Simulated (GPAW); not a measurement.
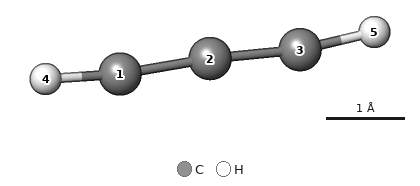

*The input geometry (ball-and-stick view, seen at a tilt; atoms are numbered from 1 in the order of the input).*

**C3H2: atomisation calculation**

C3H2, multiplicity 3, SMILES [CH]C#C, computed with optPBE-vdW/plane waves, UKS, scalar-relativistic datasets (GPAW 26.7.0).

The geometry comes from this level: GFN2-xTB.

The input (run.py)
```python
from ase import Atoms
from gpaw import GPAW, PW

# Structure
molecule = Atoms(['C', 'C', 'C', 'H', 'H'],
    positions=[[ -0.923870,   0.606990,  -0.606140],
               [  0.000820,   0.001660,   0.001450],
               [  0.873340,  -0.679490,   0.607010],
               [ -1.628170,   1.198600,  -1.108000],
               [  1.677880,  -1.127760,   1.105670]])
molecule.center(vacuum=3.0)
molecule.set_initial_magnetic_moments([2 / len(molecule)] * len(molecule))

# GPAW settings
dft = GPAW(mode={'name': 'pw', 'ecut': 400},
           xc={'name': 'optPBE-vdW', 'backend': 'libvdwxc'},
           occupations={'name': 'fermi-dirac', 'width': 0.0, 'fixmagmom': True},
           nbands=-10,
           mixer={'name': 'pulay', 'beta': 0.1, 'nmaxold': 3, 'weight': 50.0},
           convergence={'density': 0.01, 'eigenstates': 0.0001, 'energy': 0.01},
           maxiter=80,
           symmetry='off',
           txt='-')
molecule.calc = dft

e = molecule.get_potential_energy()
e_mol = {'optPBE-vdW': e}

# Spin-polarised atoms
e_atom = {}
for symbol in sorted(set(molecule.symbols)):
    atom = Atoms(symbol, cell=molecule.cell, pbc=molecule.pbc)
    atom.center()
    atom.calc = GPAW(mode={'name': 'pw', 'ecut': 400},
                     xc={'name': 'optPBE-vdW', 'backend': 'libvdwxc'},
                     mixer={'name': 'pulay', 'beta': 0.1, 'nmaxold': 3, 'weight': 50.0},
                     convergence={'density': 0.01, 'eigenstates': 0.0001, 'energy': 0.01},
                     maxiter=150,
                     symmetry='off',
                     hund=True,
                     txt=f'{symbol}_atom.txt')
    e = atom.get_potential_energy()
    e_atom[symbol] = {'optPBE-vdW': e}

atomisation = {xc: sum(e_atom[x][xc] for x in molecule.symbols) - e_mol[xc] for xc in e_mol}
for xc, de in atomisation.items():
    print(f'{xc:32} {de:9.3f} eV')
```

Hardware: 1 thread of Intel Xeon @ 2.50GHz (Skylake/Cascade Lake), 12 GiB of memory available, shared host.

Launched with:
```bash
python run.py
```

Output
```
__  _  _
 | _ |_)|_||  |
 |__||  | ||/\| - 26.7.0

units:  Angstrom and eV
cores:  1
OpenMP: False

Versions:
  Python: 3.12.14
  ASE:    3.29.0
  Numpy:  2.5.5
  Scipy:  1.18.1
  Libxc:  7.0.0

        _gpaw.cpython-312-x86_64-linux-gnu.so

Input parameters:
  mode=PW(ecut=400),
  convergence={'density': 0.01, 'eigenstates': 0.0001, 'energy': 0.01},
  maxiter=80,
  mixer=Pulay(name='pulay', nmaxold=3, beta=0.1, weight=50.0, sigma=0.015, g_ss=None),
  nbands=-10,
  occupations=Occupations(name='fermi-dirac', width=0.0, fixmagmom=True),
  symmetry=Symmetry(point_group=False, time_reversal=False),
  xc=XC(name='optPBE-vdW', backend='libvdwxc')

Diagonalizing LCAO Hamiltonian
Converting LCAO to pw mode
      .----------------------.
     /|                      |
    / |                      |
   /  |                      |
  /   |                      |
 *    |                      |
 |    |                      |
 |    |          CH          |
 |    |     HC C             |
 |    |                      |
 |    .----------------------.
 |   /                      /
 |  /                      /
 | /                      /
 |/                      /
 *----------------------*

Atoms  # Å, Bohr magnetons
|   | symbol |        x |        y |        z |    initial magnetic moments |
|---|--------|----------|----------|----------|-----------------------------|
| 0 |      C | 3.704300 | 4.734750 | 3.501860 | ( 0.0000,  0.0000,  0.4000) |
| 1 |      C | 4.628990 | 4.129420 | 4.109450 | ( 0.0000,  0.0000,  0.4000) |
| 2 |      C | 5.501510 | 3.448270 | 4.715010 | ( 0.0000,  0.0000,  0.4000) |
| 3 |      H | 3.000000 | 5.326360 | 3.000000 | ( 0.0000,  0.0000,  0.4000) |
| 4 |      H | 6.306050 | 3.000000 | 5.213670 | ( 0.0000,  0.0000,  0.4000) |

Unit cell  # Å
| periodic |        x |        y |        z |  lengths |    angles |
|----------|----------|----------|----------|----------|-----------|
|       no | 9.306050 | 0.000000 | 0.000000 | 9.306050 | 90.000000 |
|       no | 0.000000 | 8.326360 | 0.000000 | 8.326360 | 90.000000 |
|       no | 0.000000 | 0.000000 | 8.213670 | 8.213670 | 90.000000 |

Number of symmetries: 1
Symmetry operations  # r_c * U_cc + t_c -> r_c
|   | kind |            matrix            |
|---|------|------------------------------|
| 0 |  E   |  1, 0, 0,  0, 1, 0,  0, 0, 1 |

BZ-sampling:
  Number of BZ points: 1
  Number of IBZ points: 1

  Monkhorst-Pack size: [1, 1, 1]
  Monkhorst-Pack shift: [0, 0, 0]

K-points  # in reciprocal-cell coordinates
|   |                                coordinates |     weight |
|---|--------------------------------------------|------------|
| 0 | (  0.00000000,   0.00000000,   0.00000000) | 1.00000000 |

Plane wave coefficients: 5798
Cutoff: 400.0 eV

Spin-components: 2 (collinear spins)
Bands:           18
Projectors:      21
Spin-degeneracy: 1
Datatype:        float64

  Storage: CPU
  Wave functions: 3_339_648 bytes (3_339_648 per core)
  Projectors: 2_040_896 bytes (2_040_896 per core)

Parallelization:
  kpt:    1
  domain: 1
  band:   1

Density:
  Valence electrons: 14.0
  Components: 2
  Grid points: [45 40 40]
  Charge: 0.0  # |e|

Potential:
  Grid points: [45 40 40]

species:
  C:
    name:    Carbon
    Z:       6.0
    valence: 4
    core:    2
    charge:  0.0  # [|e|]
    file:    C.PBE.gz
    compensation charges:
      type: gauss
      rc: 0.20  # [Å]
      lmax: 2
    cutoffs:
      filter: 1.14  # [Å]
      core: 1.14  # [Å]
    projectors
    | kind |    occ | energy [eV] | rcut [Å] |
    |------|--------|-------------|----------|
    |   2s |  2.000 |     -13.751 |    0.635 |
    |   2p |  2.000 |      -5.284 |    0.635 |
    |    s |        |      13.461 |    0.635 |
    |    p |        |      21.927 |    0.635 |
    |    d |        |       0.000 |    0.635 |

    Using partial waves for C as LCAO basis

  H:
    name:    Hydrogen
    Z:       1.0
    valence: 1
    core:    0
    charge:  0.0  # [|e|]
    file:    H.PBE.gz
    compensation charges:
      type: gauss
      rc: 0.15  # [Å]
      lmax: 2
    cutoffs:
      filter: 0.85  # [Å]
      core: 0.53  # [Å]
    projectors
    | kind |    occ | energy [eV] | rcut [Å] |
    |------|--------|-------------|----------|
    |   1s |  1.000 |      -6.494 |    0.476 |
    |    s |        |      20.717 |    0.476 |
    |    p |        |       0.000 |    0.476 |

    Using partial waves for H as LCAO basis

Reference energy: -3107.864671  # eV

eigensolver:
  PPCG
  Converge bands: occupied
  niter=2

density mixing:
  Pulay-Mixer
  Linear mixing parameters: 0.1
  Old densities: 3
  Fourier metric: weight=50.0, sigma=0.015

occupation numbers:
  Fixed magnetic moment: 2.000
  # Zero width

poisson solver:
  ecut: 3200.0  # eV

xc functional:
  name: vdW-optPBE with libvdwxc
  Mode: serial
  Semilocal: GGA_X_OPTPBE_VDW+LDA_C_PW with 2 nearest neighbor stencil
  Corresponding non-local functional: vdW-DF
  Local blocksize: 90 x 80 x 80
  PAW datasets: PBE

Initialization done in: 3.665 s

convergence criteria:
- Maximum integral of absolute [dens]ity change: 0.01 electrons / valence electron
- Maximum integral of absolute [eigenst]ate change: 0.0001 eV^2 / valence electron
- Maximum [total energy] change in last 3 cyles: 0.01 eV / valence electron
maximum number of iterations: 80

SCF iterations
|iter     |     time |      energy | eigst |  dens |  magmom |
|---------|----------|-------------|-------|-------|---------|
|iter:   1| 00:00:04 |  -40.313967 | +0.75 |       |  +1.9961|
|iter:   2| 00:00:06 |  -39.384944 | -1.07 | -0.44 |  +1.9965|
|iter:   3| 00:00:09 |  -37.650791 | -0.68 | -0.50 |  +1.9984|
|iter:   4| 00:00:11 |  -37.637391 | -1.77 | -0.90 |  +1.9984|
|iter:   5| 00:00:14 |  -37.685163c| -1.73 | -0.91 |  +1.9993|
|iter:   6| 00:00:16 |  -37.694906c| -3.29 | -1.20 |  +1.9994|
|iter:   7| 00:00:18 |  -37.735250c| -2.54 | -1.26 |  +1.9998|
|iter:   8| 00:00:21 |  -37.743030c| -3.58 | -1.58 |  +1.9999|
|iter:   9| 00:00:23 |  -37.747227c| -4.06c| -1.68 |  +2.0000|
|iter:  10| 00:00:26 |  -37.752589c| -3.64 | -1.75 |  +2.0000|
|iter:  11| 00:00:28 |  -37.753710c| -4.38c| -1.94 |  +2.0000|
|iter:  12| 00:00:30 |  -37.756052c| -3.91 | -2.00c|  +2.0000|
|iter:  13| 00:00:32 |  -37.756433c| -4.42c| -2.18c|  +2.0000|

Converged in 13 steps
SCF loop duration: 28.793 s (2.215 s/step)
Energy contributions relative to reference atoms: (reference = -3107.864671)

Energy contributions:
  Kinetic:          33.058590
  Coulomb:         -33.761493
  Zero:              0.084135
  External:          0.000000
  Xc:              -37.137664
  Entropy:           0.000000
  Spinorbit:         0.000000
  ----------------------------
  Free energy:     -37.756433
  Extrapolated:    -37.756433

dipole moment: (0.021080, 0.032353, -0.001445)  # |e|*Ang

Total magnetic moment: (0.000000, 0.000000, 1.999975)

Local magnetic moments
|        x |        y |         z |
|----------|----------|-----------|
| 0.000000 | 0.000000 |  0.371219 |  # C    0
| 0.000000 | 0.000000 | -0.080561 |  # C    1
| 0.000000 | 0.000000 |  0.372516 |  # C    2
| 0.000000 | 0.000000 | -0.007610 |  # H    3
| 0.000000 | 0.000000 | -0.007405 |  # H    4

Fermi levels: -1.972, -4.039
Eigenvalues  # (at kpt = [0.000, 0.000, 0.000])
| band index |      eig [eV] | occ [0-1] |      eig [eV] | occ [0-1] |
|------------|---------------|-----------|---------------|-----------|
|          0 |       -19.633 |     1.000 |       -19.060 |     1.000 |
|          1 |       -17.251 |     1.000 |       -16.176 |     1.000 |
|          2 |       -13.553 |     1.000 |       -13.042 |     1.000 |
|          3 |       -12.484 |     1.000 |       -12.138 |     1.000 |
|          4 |        -8.412 |     1.000 |        -7.647 |     1.000 |
|          5 |        -8.407 |     1.000 |        -7.645 |     1.000 |
|          6 |        -4.944 |     1.000 |        -3.167 |     0.000 |
|          7 |        -4.912 |     1.000 |        -3.140 |     0.000 |
|          8 |        -0.804 |     0.000 |        -0.713 |     0.000 |
|          9 |         0.613 |     0.000 |         0.717 |     0.000 |
|         10 |         0.723 |     0.000 |         0.915 |     0.000 |
|         11 |         0.956 |     0.000 |         1.111 |     0.000 |
|         12 |         0.971 |     0.000 |         1.134 |     0.000 |
|         13 |         1.282 |     0.000 |         1.417 |     0.000 |
|         14 |         1.399 |     0.000 |         1.592 |     0.000 |
|        ... |               |           |               |           |
|         17 |         2.014 |     0.000 |         2.158 |     0.000 |

Gap: 2.335 eV
Transition (v -> c):
  (s=1, k=0, n=7, [0.00, 0.00, 0.00]) -> (s=0, k=0, n=8, [0.00, 0.00, 0.00])
No difference between direct/indirect transitions
vacuum-level: 0.449  # V
optPBE-vdW                          22.052 eV
```

Key numbers

```csv
quantity,value
outcome,converged
energy relative to the program's reference atoms,−37.7564 eV
atomisation energy,22.052 eV
dipole moment,0.19 D
wall time,54 s
peak memory,0.6 GiB
```

Remarks

Settings chosen away from the usual ones: nbands set to -10; conv set to {"density": 0.01, "eigenstates": 0.0001, "energy": 0.01}; mixer set to pulay; beta set to 0.1; nmaxold set to 3; weight set to 50.0.
